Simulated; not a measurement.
# Run report: FeO2, geometry relaxation (part 1 of 2)

The run: geometry relaxation of FeO2 (P4₂/mnm, 6 atoms in the cell). Method and program: DFT, r2SCAN, plane waves, PAW, Ueff = 8 eV on Fe d, no spin polarisation.

The structure is a generated one, with these elements put on the sites of a known structure type; it need not be a known phase. Figures and captions count atoms from 1; the log counts them from 0 in places.

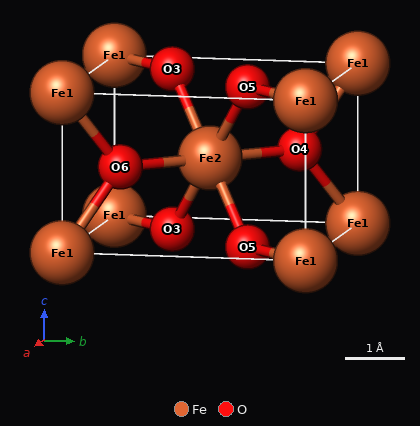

Figure 1. The structure as given in the input (ball-and-stick view of the cell of the calculation, seen slightly off an axis; atoms are numbered from 1 in the order of the input).

### The input
```yaml
crystal:
  lattice:
    - [4.286938, 0.0, 0.0]
    - [0.0, 4.286938, 0.0]
    - [0.0, 0.0, 2.78968]
  atoms:
    - { symbol: Fe, position: [0.0, 0.0, 0.0] }
    - { symbol: Fe, position: [0.5, 0.5, 0.5] }
    - { symbol: O, position: [0.303, 0.303, 0.0] }
    - { symbol: O, position: [0.197, 0.803, 0.5] }
    - { symbol: O, position: [0.697, 0.697, 0.0] }
    - { symbol: O, position: [0.803, 0.197, 0.5] }
  symmetry: { tolerance: 0.0003 }
kpoints:
  mp_grid: { grid: [4, 4, 6], shift: [0, 0, 0] }
magnetization:
  spin_polarized: false
scf:
  occupations: { method: fermi_dirac }
hamiltonian:
  pseudopotentials: { kind: paw }
  xc: r2scan
  hubbard: { sites: [{ species: Fe, l: d, u_eff: 8.0 }], double_counting: fll }
basis:
  ecutwfc: 500
output:
  forces: true
  stress: true
  eigenvalues: true
  write_density: true
  write_potential: true
  elf: true
  volumetric_format: npy
relax:
  max_steps: 40
  cell: {}
```

Machine: 1 thread of Arm Neoverse V2, 24 GiB of memory available, shared host.

Launched with:
```bash
dft run input.yaml --threads 1 --pin off --max-ram 2560MiB --backend cpu --events-out ev --progress --plain --runs-dir out
```

### What the program printed
```
Fe: projections on atomic orbitals take those of the free atom [Ne] 3s2 3p6 3d6 4s2, of charge +0.00 (hamiltonian.pseudopotentials.projection_atoms); the dataset's partial waves leave at most 1.1e-6 of an orbital's norm unspanned inside its sphere
O: projections on atomic orbitals take those of the free atom [He] 2s2 2p4, of charge +0.00 (hamiltonian.pseudopotentials.projection_atoms); the dataset's partial waves leave at most 1.9e-8 of an orbital's norm unspanned inside its sphere
Engine: dft, aarch64-unknown-linux-gnu
Pseudopotentials: kind: paw
Pseudopotential: Fe, paw, valence charge 16, recommended cutoff 500 eV (meta_gga), Fe.paw
Pseudopotential: O, paw, valence charge 6, recommended cutoff 500 eV (meta_gga), O.paw
Functional definition: r2SCAN
  parameter k0 = 0.174
  parameter k1 = 0.065
  parameter a1 = 4.9479
  exchange = r2scan_x(k0 = k0, k1 = k1, a1 = a1)
  correlation = r2scan_c
Crystal: 6 atoms, lattice volume = 51.268 Å³
Basis set: ecut = 500 eV, 1283 PW (Γ), exchange–correlation on 128×128×96 points (64 copies of the dense FFT grid, shifted against one another)
Bands: 34, of which v1, the nominal top of the filled ones, is band 28 counted from 1 (27 counted from 0)
Symmetry: 16 space group operations
Space group: P42/mnm (ITA 136), of the structure as read, at distance tolerance 1.1e-3 Å
k-points: 24 of 96
Non-local potential: Fe, projectors of the file, l = 0: 3, l = 1: 2, l = 2: 3, l = 3: 1
Non-local potential: O, projectors of the file, l = 0: 2, l = 1: 2, l = 2: 1
PAW form: soft (Blöchl's): semilocal exchange-correlation on the pseudo side does not see the compensation charge
PAW frozen core: Fe, regenerated for the run's functional (the file was generated under x = pbe(κ = 0.804, μ = 0.2195149727645171), c = pbe(β = 0.06672455060314922))
PAW frozen core: O, regenerated for the run's functional (the file was generated under x = pbe(κ = 0.804, μ = 0.2195149727645171), c = pbe(β = 0.06672455060314922))
PAW one-centre angular grid: Fe, 590 points (default); XC on 160 Gauss nodes
PAW one-centre angular grid: O, 302 points (default); XC on 160 Gauss nodes
Initial density: superposition of atomic densities (chi_scale 0.1, normalization cell, long waves of neutral atoms under a Hubbard term (reshape's long-wave potential 0.00 eV rms, cloud 1.98 Å wide))
Initial wavefunctions: pseudopotential atomic-orbital guess
Functional: x = r2scan, c = r2scan; τ floored in thin density (d = 2e-4 eV/Å³)
SCF iter   1: F=—  HF=-11229.146702 eV  |F-HF|=—  |Δ(HF+E_count)|=         —  Δρ=3.77e-1  dr2=6.79e1  dr2_τ=1.14e0  ethr=3.10e-3  ⟨swp⟩=5.8  Hψ=2910  notcnv=0
preconditioner: auto → Kerker (q_TF=auto, 2.769 Å⁻¹)  [metal: Δε(μ)=0.119 eV  Ē_g=8.360 eV  σ=0.100 eV  W_gap=0.28  n_scr=18 (ndim 8)  ℏωp=32.8 eV  f_vac=0.000  D(μ)=3.96/eV (n_scr^D=46)]
SCF iter   2: F=—  HF=-11234.991335 eV  |F-HF|=—  |Δ(HF+E_count)|=    5.84e0  Δρ=3.97e-1  dr2=5.47e1  dr2_τ=4.09e0  ethr=3.10e-3  ⟨swp⟩=4.0  Hψ=2157  notcnv=0
SCF iter   3: F=—  HF=-11227.514074 eV  |F-HF|=—  |Δ(HF+E_count)|=    7.48e0  Δρ=1.55e-1  dr2=6.73e0  dr2_τ=2.95e-1  ethr=3.10e-3  ⟨swp⟩=4.6  Hψ=2119  notcnv=0
SCF iter   4: F=—  HF=-11228.586066 eV  |F-HF|=—  |Δ(HF+E_count)|=    1.07e0  Δρ=7.29e-2  dr2=2.24e0  dr2_τ=9.49e-2  ethr=3.10e-3  ⟨swp⟩=3.0  Hψ=1882  notcnv=0
SCF iter   5: F=—  HF=-11230.028852 eV  |F-HF|=—  |Δ(HF+E_count)|=    1.44e0  Δρ=3.84e-2  dr2=6.68e-1  dr2_τ=1.53e-2  ethr=3.10e-3  ⟨swp⟩=3.6  Hψ=1628  notcnv=0
SCF iter   6: F=—  HF=-11229.993789 eV  |F-HF|=—  |Δ(HF+E_count)|=   3.51e-2  Δρ=2.19e-2  dr2=2.15e-1  dr2_τ=5.23e-3  ethr=1.19e-3  ⟨swp⟩=2.0  Hψ=945  notcnv=0
SCF iter   7: F=—  HF=-11229.996471 eV  |F-HF|=—  |Δ(HF+E_count)|=   2.68e-3  Δρ=1.87e-2  dr2=1.24e-1  dr2_τ=4.36e-3  ethr=3.85e-4  ⟨swp⟩=2.5  Hψ=1239  notcnv=0
SCF iter   8: F=—  HF=-11230.072710 eV  |F-HF|=—  |Δ(HF+E_count)|=   7.62e-2  Δρ=3.32e-2  dr2=4.59e-1  dr2_τ=8.42e-3  ethr=2.21e-4  ⟨swp⟩=2.0  Hψ=1041  notcnv=0  recentre
SCF iter   9: F=—  HF=-11230.067453 eV  |F-HF|=—  |Δ(HF+E_count)|=   5.26e-3  Δρ=2.91e-2  dr2=3.41e-1  dr2_τ=9.58e-3  ethr=2.21e-4  ⟨swp⟩=1.4  Hψ=864  notcnv=0
SCF iter  10: F=—  HF=-11230.049762 eV  |F-HF|=—  |Δ(HF+E_count)|=   1.77e-2  Δρ=9.71e-3  dr2=3.22e-2  dr2_τ=9.80e-4  ethr=2.21e-4  ⟨swp⟩=2.5  Hψ=1500  notcnv=0
SCF iter  11: F=—  HF=-11230.038721 eV  |F-HF|=—  |Δ(HF+E_count)|=   1.10e-2  Δρ=3.86e-3  dr2=1.91e-3  dr2_τ=1.17e-4  ethr=5.76e-5  ⟨swp⟩=2.0  Hψ=1511  notcnv=0
SCF iter  12: F=—  HF=-11230.050612 eV  |F-HF|=—  |Δ(HF+E_count)|=   1.19e-2  Δρ=1.22e-3  dr2=2.74e-4  dr2_τ=1.36e-5  ethr=3.41e-6  ⟨swp⟩=3.0  Hψ=1799  notcnv=0
SCF iter  13: F=—  HF=-11230.050840 eV  |F-HF|=—  |Δ(HF+E_count)|=   2.28e-4  Δρ=4.37e-4  dr2=5.08e-5  dr2_τ=3.41e-6  ethr=4.89e-7  ⟨swp⟩=2.0  Hψ=1545  notcnv=0
SCF iter  14: F=—  HF=-11230.050865 eV  |F-HF|=—  |Δ(HF+E_count)|=   2.52e-5  Δρ=8.59e-5  dr2=1.88e-6  dr2_τ=1.69e-7  ethr=9.07e-8  ⟨swp⟩=2.1  Hψ=1441  notcnv=0
SCF iter  15: F=—  HF=-11230.050869 eV  |F-HF|=—  |Δ(HF+E_count)|=   4.60e-6  Δρ=1.22e-4  dr2=6.20e-6  dr2_τ=1.75e-7  ethr=3.36e-9  ⟨swp⟩=2.0  Hψ=1508  notcnv=0
SCF iter  16: F=-11230.050869 eV  HF=-11230.050869 eV  |F-HF|=3.94e-8  |Δ(HF+E_count)|=   6.81e-7  Δρ=1.59e-5  dr2=8.67e-8  dr2_τ=8.11e-9  ethr=1.79e-10  ⟨swp⟩=6.8  Hψ=5860  notcnv=0
SCF 1 converged in 16 iterations: F = -11230.050869 eV  dr2 = 8.67e-8
  greatest PAW one-centre occupation: 1.001 electrons in one spin orbital (limit 2), on the Fe atom at site 1 (counted from 0), in its partial waves of l = 0
relax step   1: F+E_penalty+E_count = -11230.05086862 eV  Δ(F+E_penalty+E_count) = +0.000e0 eV  max|allowed force component| = 8.209e-1 eV/Å  Δτ_max = 0.0000 Å  P = +11.265 GPa  Ω = 51.268 Å³  (16 SCF iters, dr2 threshold 1.00e-7 eV, accepted)
Crystal: 6 atoms, lattice volume = 52.038 Å³
Basis set: ecut = 500 eV, 1299 PW (Γ), exchange–correlation on 128×128×96 points (64 copies of the dense FFT grid, shifted against one another)
Initial density: handed on by an earlier stage of this run
Initial wavefunctions: those handed on with the density
iter 1 solved again at ethr=4.64e-5 eV; its pass at ethr=3.10e-3 eV (dr2=2.60e-2 eV) is discarded
SCF iter   1: F=—  HF=-11230.184048 eV  |F-HF|=—  |Δ(HF+E_count)|=         —  Δρ=9.50e-3  dr2=2.68e-2  dr2_τ=4.00e-2  ethr=4.64e-5  ⟨swp⟩=1.2  Hψ=3654  notcnv=0
preconditioner: auto → LDOS  [metal: Δε(μ)=0.223 eV  Ē_g=9.988 eV  σ=0.100 eV  W_gap=0.50  n_scr=18 (ndim 8)  ℏωp=32.6 eV  f_vac=0.024  D(μ)=0.75/eV (n_scr^D=4)  β→1.0]
SCF iter   2: F=—  HF=-11230.243410 eV  |F-HF|=—  |Δ(HF+E_count)|=   5.94e-2  Δρ=3.01e-2  dr2=3.87e-1  dr2_τ=1.38e-2  ethr=4.64e-5  ⟨swp⟩=2.1  Hψ=1637  notcnv=0  recentre
preconditioner: auto → Resta (q_TF=auto, 2.762 Å⁻¹)  ε∞=11.3  [insulator: Δε(μ)=0.266 eV  Ē_g=10.152 eV  σ=0.100 eV  W_gap=0.57  n_scr=18 (ndim 8)  ℏωp=32.6 eV  f_vac=0.022  D(μ)=0.54/eV (n_scr^D=0)  ε∞_Penn≈11.3  β→0.5]
SCF iter   3: F=—  HF=-11230.200745 eV  |F-HF|=—  |Δ(HF+E_count)|=   4.27e-2  Δρ=4.42e-3  dr2=4.75e-3  dr2_τ=3.54e-4  ethr=4.64e-5  ⟨swp⟩=2.0  Hψ=1698  notcnv=0
SCF iter   4: F=—  HF=-11230.201312 eV  |F-HF|=—  |Δ(HF+E_count)|=   5.67e-4  Δρ=1.35e-3  dr2=9.06e-4  dr2_τ=8.21e-5  ethr=8.48e-6  ⟨swp⟩=2.4  Hψ=1509  notcnv=0
SCF iter   5: F=—  HF=-11230.201278 eV  |F-HF|=—  |Δ(HF+E_count)|=   3.38e-5  Δρ=6.81e-4  dr2=2.20e-4  dr2_τ=7.65e-6  ethr=1.62e-6  ⟨swp⟩=1.0  Hψ=816  notcnv=0
SCF iter   6: F=—  HF=-11230.201285 eV  |F-HF|=—  |Δ(HF+E_count)|=   6.92e-6  Δρ=3.96e-4  dr2=5.45e-5  dr2_τ=2.15e-6  ethr=3.93e-7  ⟨swp⟩=2.2  Hψ=1194  notcnv=0
SCF iter   7: F=—  HF=-11230.201287 eV  |F-HF|=—  |Δ(HF+E_count)|=   1.62e-6  Δρ=4.78e-5  dr2=1.18e-6  dr2_τ=7.29e-8  ethr=9.74e-8  ⟨swp⟩=2.0  Hψ=1179  notcnv=0
SCF iter   8: F=—  HF=-11230.201287 eV  |F-HF|=—  |Δ(HF+E_count)|=   6.54e-7  Δρ=6.67e-5  dr2=1.68e-6  dr2_τ=3.88e-8  ethr=1.07e-9  ⟨swp⟩=9.3  Hψ=6063  notcnv=0
SCF iter   9: F=-11230.201288 eV  HF=-11230.201288 eV  |F-HF|=3.27e-8  |Δ(HF+E_count)|=   9.61e-8  Δρ=2.34e-5  dr2=1.03e-7  dr2_τ=7.56e-9  ethr=1.07e-9  ⟨swp⟩=6.5  Hψ=5625  notcnv=0
SCF 2 converged in 9 iterations: F = -11230.201288 eV  dr2 = 1.03e-7
  greatest PAW one-centre occupation: 1.001 electrons in one spin orbital (limit 2), on the Fe atom at site 0 (counted from 0), in its partial waves of l = 0
relax step   2: F+E_penalty+E_count = -11230.20128762 eV  Δ(F+E_penalty+E_count) = -1.504e-1 eV  max|allowed force component| = 6.650e-1 eV/Å  Δτ_max = 0.0030 Å  P = +5.544 GPa  Ω = 52.038 Å³  energy of the carried Pulay correction = -9.941e-4 eV  (9 SCF iters, dr2 threshold 6.00e-7 eV, accepted)
Crystal: 6 atoms, lattice volume = 52.455 Å³
Basis set: ecut = 500 eV, 1339 PW (Γ), exchange–correlation on 128×128×96 points (64 copies of the dense FFT grid, shifted against one another)
iter 1 solved again at ethr=1.16e-4 eV; its pass at ethr=3.10e-3 eV (dr2=6.51e-2 eV) is discarded
SCF iter   1: F=—  HF=-11230.311173 eV  |F-HF|=—  |Δ(HF+E_count)|=         —  Δρ=1.51e-2  dr2=6.73e-2  dr2_τ=2.00e-1  ethr=1.16e-4  ⟨swp⟩=2.0  Hψ=4199  notcnv=0
preconditioner: auto → Resta (q_TF=auto, 2.758 Å⁻¹)  ε∞=11.7  [insulator: Δε(μ)=0.351 eV  Ē_g=9.909 eV  σ=0.100 eV  W_gap=0.70  n_scr=18 (ndim 8)  ℏωp=32.4 eV  f_vac=0.009  D(μ)=0.45/eV (n_scr^D=0)  ε∞_Penn≈11.7]
SCF iter   2: F=—  HF=-11230.349262 eV  |F-HF|=—  |Δ(HF+E_count)|=   3.81e-2  Δρ=1.25e-2  dr2=5.95e-2  dr2_τ=3.44e-3  ethr=1.16e-4  ⟨swp⟩=2.1  Hψ=1493  notcnv=0
SCF iter   3: F=—  HF=-11230.344951 eV  |F-HF|=—  |Δ(HF+E_count)|=   4.31e-3  Δρ=5.99e-3  dr2=1.01e-2  dr2_τ=6.39e-4  ethr=1.06e-4  ⟨swp⟩=2.7  Hψ=1245  notcnv=0
SCF iter   4: F=—  HF=-11230.345555 eV  |F-HF|=—  |Δ(HF+E_count)|=   6.04e-4  Δρ=1.53e-3  dr2=7.60e-4  dr2_τ=3.65e-5  ethr=1.81e-5  ⟨swp⟩=2.0  Hψ=1459  notcnv=0
SCF iter   5: F=—  HF=-11230.345687 eV  |F-HF|=—  |Δ(HF+E_count)|=   1.31e-4  Δρ=5.31e-4  dr2=7.56e-5  dr2_τ=7.86e-6  ethr=1.36e-6  ⟨swp⟩=2.9  Hψ=1603  notcnv=0
SCF iter   6: F=—  HF=-11230.345747 eV  |F-HF|=—  |Δ(HF+E_count)|=   5.98e-5  Δρ=5.89e-4  dr2=1.35e-4  dr2_τ=3.03e-6  ethr=1.35e-7  ⟨swp⟩=2.8  Hψ=1606  notcnv=0
SCF iter   7: F=—  HF=-11230.345746 eV  |F-HF|=—  |Δ(HF+E_count)|=   1.12e-6  Δρ=1.71e-4  dr2=8.94e-6  dr2_τ=3.42e-7  ethr=1.35e-7  ⟨swp⟩=2.6  Hψ=1289  notcnv=0
SCF iter   8: F=—  HF=-11230.345755 eV  |F-HF|=—  |Δ(HF+E_count)|=   9.40e-6  Δρ=7.23e-5  dr2=7.87e-7  dr2_τ=4.35e-8  ethr=1.60e-8  ⟨swp⟩=2.6  Hψ=1500  notcnv=0
SCF iter   9: F=—  HF=-11230.345761 eV  |F-HF|=—  |Δ(HF+E_count)|=   6.46e-6  Δρ=1.79e-4  dr2=1.34e-5  dr2_τ=4.66e-7  ethr=1.07e-9  ⟨swp⟩=10.0  Hψ=6577  notcnv=0
SCF iter  10: F=-11230.345761 eV  HF=-11230.345761 eV  |F-HF|=1.15e-7  |Δ(HF+E_count)|=   3.41e-7  Δρ=1.95e-5  dr2=1.85e-7  dr2_τ=4.09e-9  ethr=1.07e-9  ⟨swp⟩=8.1  Hψ=6811  notcnv=0
SCF 3 converged in 10 iterations: F = -11230.345761 eV  dr2 = 1.85e-7
relax step   3: F+E_penalty+E_count = -11230.34576093 eV  Δ(F+E_penalty+E_count) = -1.445e-1 eV  max|allowed force component| = 1.591e-1 eV/Å  Δτ_max = 0.0229 Å  P = +2.212 GPa  Ω = 52.455 Å³  energy of the carried Pulay correction = -1.526e-3 eV  (10 SCF iters, dr2 threshold 6.00e-7 eV, accepted)
Crystal: 6 atoms, lattice volume = 52.873 Å³
Basis set: ecut = 500 eV, 1363 PW (Γ), exchange–correlation on 128×128×96 points (64 copies of the dense FFT grid, shifted against one another)
iter 1 solved again at ethr=4.67e-6 eV; its pass at ethr=3.10e-3 eV (dr2=2.62e-3 eV) is discarded
SCF iter   1: F=—  HF=-11230.348390 eV  |F-HF|=—  |Δ(HF+E_count)|=         —  Δρ=2.79e-3  dr2=2.43e-3  dr2_τ=1.70e-2  ethr=4.67e-6  ⟨swp⟩=2.0  Hψ=3617  notcnv=0
preconditioner: auto → Resta (q_TF=auto, 2.755 Å⁻¹)  ε∞=11.6  [insulator: Δε(μ)=0.423 eV  Ē_g=9.907 eV  σ=0.100 eV  W_gap=0.78  n_scr=18 (ndim 8)  ℏωp=32.3 eV  f_vac=0.012  D(μ)=0.36/eV (n_scr^D=0)  ε∞_Penn≈11.6]
SCF iter   2: F=—  HF=-11230.352638 eV  |F-HF|=—  |Δ(HF+E_count)|=   4.25e-3  Δρ=1.90e-3  dr2=1.55e-3  dr2_τ=9.49e-5  ethr=4.33e-6  ⟨swp⟩=2.1  Hψ=1353  notcnv=0
SCF iter   3: F=—  HF=-11230.352593 eV  |F-HF|=—  |Δ(HF+E_count)|=   4.43e-5  Δρ=1.36e-3  dr2=6.02e-4  dr2_τ=3.25e-5  ethr=2.77e-6  ⟨swp⟩=2.4  Hψ=1196  notcnv=0
SCF iter   4: F=—  HF=-11230.352713 eV  |F-HF|=—  |Δ(HF+E_count)|=   1.19e-4  Δρ=7.23e-4  dr2=1.36e-4  dr2_τ=4.35e-6  ethr=1.07e-6  ⟨swp⟩=1.1  Hψ=848  notcnv=0
SCF iter   5: F=—  HF=-11230.352897 eV  |F-HF|=—  |Δ(HF+E_count)|=   1.84e-4  Δρ=8.41e-4  dr2=2.77e-4  dr2_τ=1.09e-5  ethr=2.43e-7  ⟨swp⟩=2.0  Hψ=1440  notcnv=0
SCF iter   6: F=—  HF=-11230.352967 eV  |F-HF|=—  |Δ(HF+E_count)|=   7.08e-5  Δρ=5.02e-4  dr2=1.04e-4  dr2_τ=1.43e-6  ethr=2.43e-7  ⟨swp⟩=2.4  Hψ=1235  notcnv=0
SCF iter   7: F=—  HF=-11230.353001 eV  |F-HF|=—  |Δ(HF+E_count)|=   3.34e-5  Δρ=2.05e-4  dr2=1.13e-5  dr2_τ=3.77e-7  ethr=1.86e-7  ⟨swp⟩=2.0  Hψ=1420  notcnv=0
SCF iter   8: F=-11230.353002 eV  HF=-11230.353002 eV  |F-HF|=5.13e-8  |Δ(HF+E_count)|=   1.52e-6  Δρ=4.54e-5  dr2=5.86e-7  dr2_τ=4.43e-8  ethr=1.07e-9  ⟨swp⟩=8.9  Hψ=6901  notcnv=0
SCF 4 converged in 8 iterations: F = -11230.353002 eV  dr2 = 5.86e-7
relax step   4: F+E_penalty+E_count = -11230.35300221 eV  Δ(F+E_penalty+E_count) = -7.241e-3 eV  max|allowed force component| = 1.544e-2 eV/Å  Δτ_max = 0.0084 Å  P = +0.408 GPa  Ω = 52.873 Å³  energy of the carried Pulay correction = -2.056e-3 eV  (8 SCF iters, dr2 threshold 6.00e-7 eV, accepted)
Crystal: 6 atoms, lattice volume = 52.970 Å³
iter 1 solved again at ethr=9.88e-8 eV; its pass at ethr=3.10e-3 eV (dr2=5.53e-5 eV) is discarded
SCF iter   1: F=—  HF=-11230.352842 eV  |F-HF|=—  |Δ(HF+E_count)|=         —  Δρ=4.03e-4  dr2=4.38e-5  dr2_τ=4.07e-4  ethr=9.88e-8  ⟨swp⟩=2.0  Hψ=3534  notcnv=0
preconditioner: auto → Resta (q_TF=auto, 2.754 Å⁻¹)  ε∞=11.6  [insulator: Δε(μ)=0.412 eV  Ē_g=9.920 eV  σ=0.100 eV  W_gap=0.77  n_scr=18 (ndim 8)  ℏωp=32.3 eV  f_vac=0.011  D(μ)=0.40/eV (n_scr^D=0)  ε∞_Penn≈11.6]
SCF iter   2: F=—  HF=-11230.353034 eV  |F-HF|=—  |Δ(HF+E_count)|=   1.92e-4  Δρ=2.25e-4  dr2=1.75e-5  dr2_τ=1.47e-6  ethr=7.81e-8  ⟨swp⟩=2.0  Hψ=1488  notcnv=0
SCF iter   3: F=—  HF=-11230.353039 eV  |F-HF|=—  |Δ(HF+E_count)|=   5.35e-6  Δρ=2.56e-4  dr2=2.14e-5  dr2_τ=9.45e-7  ethr=3.12e-8  ⟨swp⟩=2.0  Hψ=1181  notcnv=0
SCF iter   4: F=—  HF=-11230.353042 eV  |F-HF|=—  |Δ(HF+E_count)|=   3.12e-6  Δρ=9.65e-5  dr2=1.48e-6  dr2_τ=1.32e-7  ethr=3.12e-8  ⟨swp⟩=2.6  Hψ=1309  notcnv=0
SCF iter   5: F=—  HF=-11230.353048 eV  |F-HF|=—  |Δ(HF+E_count)|=   6.25e-6  Δρ=1.62e-4  dr2=1.01e-5  dr2_τ=6.06e-7  ethr=2.64e-9  ⟨swp⟩=2.0  Hψ=1296  notcnv=0
SCF iter   6: F=—  HF=-11230.353053 eV  |F-HF|=—  |Δ(HF+E_count)|=   4.93e-6  Δρ=1.52e-4  dr2=1.07e-5  dr2_τ=3.31e-7  ethr=2.64e-9  ⟨swp⟩=2.0  Hψ=1296  notcnv=0
SCF iter   7: F=-11230.353055 eV  HF=-11230.353055 eV  |F-HF|=6.13e-8  |Δ(HF+E_count)|=   1.37e-6  Δρ=3.62e-5  dr2=3.11e-7  dr2_τ=1.60e-8  ethr=7.51e-10  ⟨swp⟩=8.2  Hψ=6929  notcnv=0
SCF 5 converged in 7 iterations: F = -11230.353055 eV  dr2 = 3.11e-7
relax step   5: F+E_penalty+E_count = -11230.35305472 eV  Δ(F+E_penalty+E_count) = -5.251e-5 eV  max|allowed force component| = 1.864e-3 eV/Å  Δτ_max = 0.0011 Å  P = -0.013 GPa  Ω = 52.970 Å³  energy of the carried Pulay correction = -2.178e-3 eV  (7 SCF iters, dr2 threshold 4.21e-7 eV, accepted)
Initial wavefunctions: pseudopotential atomic-orbital guess (no wavefunctions were taken with the density)
iter 1 solved again at ethr=6.07e-8 eV; its pass at ethr=3.10e-3 eV (dr2=3.40e-5 eV) is discarded
SCF iter   1: F=—  HF=-11230.354538 eV  |F-HF|=—  |Δ(HF+E_count)|=         —  Δρ=5.25e-4  dr2=4.85e-6  dr2_τ=8.63e-6  ethr=6.07e-8  ⟨swp⟩=3.7  Hψ=5187  notcnv=0
preconditioner: auto → Resta (q_TF=auto, 2.754 Å⁻¹)  ε∞=11.6  [insulator: Δε(μ)=0.410 eV  Ē_g=9.925 eV  σ=0.100 eV  W_gap=0.76  n_scr=18 (ndim 8)  ℏωp=32.3 eV  f_vac=0.011  D(μ)=0.41/eV (n_scr^D=0)  ε∞_Penn≈11.6]
SCF iter   2: F=—  HF=-11230.354790 eV  |F-HF|=—  |Δ(HF+E_count)|=   2.52e-4  Δρ=2.87e-4  dr2=5.95e-6  dr2_τ=1.77e-5  ethr=8.66e-9  ⟨swp⟩=2.1  Hψ=1292  notcnv=0
SCF iter   3: F=—  HF=-11230.354862 eV  |F-HF|=—  |Δ(HF+E_count)|=   7.22e-5  Δρ=1.43e-4  dr2=5.80e-6  dr2_τ=1.96e-6  ethr=8.66e-9  ⟨swp⟩=2.0  Hψ=1227  notcnv=0
SCF iter   4: F=—  HF=-11230.354868 eV  |F-HF|=—  |Δ(HF+E_count)|=   6.33e-6  Δρ=1.50e-5  dr2=4.72e-8  dr2_τ=9.89e-9  ethr=8.66e-9  ⟨swp⟩=2.2  Hψ=1318  notcnv=0
SCF iter   5: F=—  HF=-11230.354868 eV  |F-HF|=—  |Δ(HF+E_count)|=   1.05e-7  Δρ=8.12e-6  dr2=1.39e-8  dr2_τ=9.04e-10  ethr=8.42e-11  ⟨swp⟩=2.1  Hψ=1268  notcnv=0
SCF iter   6: F=—  HF=-11230.354868 eV  |F-HF|=—  |Δ(HF+E_count)|=   4.65e-8  Δρ=1.76e-5  dr2=1.32e-7  dr2_τ=4.96e-9  ethr=2.48e-11  ⟨swp⟩=2.0  Hψ=1488  notcnv=0  recentre
SCF iter   7: F=—  HF=-11230.354868 eV  |F-HF|=—  |Δ(HF+E_count)|=   7.16e-9  Δρ=9.26e-6  dr2=3.73e-8  dr2_τ=1.15e-9  ethr=2.48e-11  ⟨swp⟩=2.0  Hψ=1296  notcnv=0
SCF iter   8: F=—  HF=-11230.354868 eV  |F-HF|=—  |Δ(HF+E_count)|=   2.21e-9  Δρ=1.96e-6  dr2=1.39e-9  dr2_τ=5.64e-11  ethr=2.48e-11  ⟨swp⟩=2.0  Hψ=1419  notcnv=0
SCF iter   9: F=—  HF=-11230.354868 eV  |F-HF|=—  |Δ(HF+E_count)|=  4.27e-10  Δρ=4.64e-7  dr2=6.32e-11  dr2_τ=5.35e-12  ethr=2.48e-12  ⟨swp⟩=1.0  Hψ=817  notcnv=0
SCF iter  10: F=-11230.354868 eV  HF=-11230.354868 eV  |F-HF|=3.64e-12  |Δ(HF+E_count)|=  4.91e-11  Δρ=1.21e-7  dr2=3.61e-12  dr2_τ=1.50e-13  ethr=1.00e-12  ⟨swp⟩=6.0  Hψ=3856  notcnv=0
SCF 6 converged in 10 iterations: F = -11230.354868 eV  dr2 = 3.61e-12
relax step   6: F+E_penalty+E_count = -11230.35486845 eV  Δ(F+E_penalty+E_count) = -1.814e-3 eV  max|allowed force component| = 1.949e-3 eV/Å  Δτ_max = 0.0000 Å  P = +0.004 GPa  Ω = 52.970 Å³  stress off target by 3.25e-2 GPa  SCF on the basis re-selected at this cell (its energy is not comparable with the rows above)  (10 SCF iters)
```

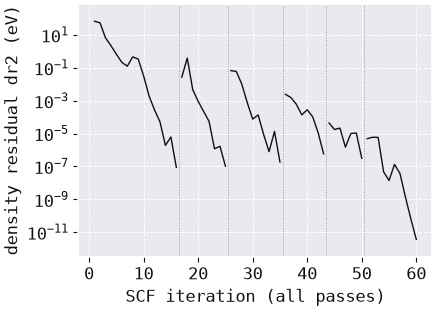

Figure 2. Convergence of the self-consistent field: density residual dr2 against the SCF iteration. The dotted lines part the SCF passes of the relaxation: geometry steps, rejected trials and re-solves on a re-selected basis. The 6 passes take 7 to 16 iterations each, 60 in all.

Time and hardware: the run behind this (6 atoms in its input) needed 48 s of wall time on one thread of Arm Neoverse V2. The machine was shared, so the time is rough. The program was a development build.
